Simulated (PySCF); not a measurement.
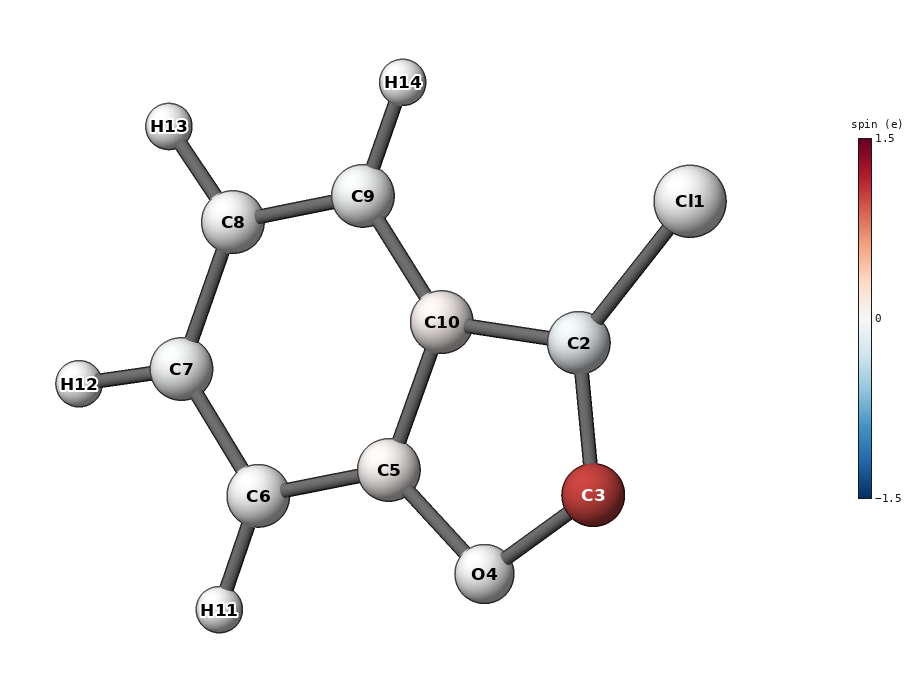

Atoms are coloured by their Mulliken spin populations. Charge 0, doublet. The geometry was computed by an optimisation with GFN2-xTB. No frequency run is at hand to confirm it as a minimum. Level of theory: UKS B3LYP, pcH-1 on C Cl H O, non-relativistic (PySCF 2.14.0).

List the Mulliken spin populations.

| atom | value (e) |
| --- | --- |
| Cl1 | 0.00 |
| C2 | −0.08 |
| C3 | 1.02 |
| O4 | 0.00 |
| C5 | 0.03 |
| C6 | 0.01 |
| C7 | −0.02 |
| C8 | 0.01 |
| C9 | −0.02 |
| C10 | 0.05 |
| H11 | 0.00 |
| H12 | 0.00 |
| H13 | 0.00 |
| H14 | 0.00 |

Mulliken values depend strongly on the basis set.

The PySCF run behind this (14 atoms in its input) took 2.3 min (wall time) on one thread of Arm Neoverse V1, with a peak memory of 1.1 GiB. The host was shared, so the time is rough.
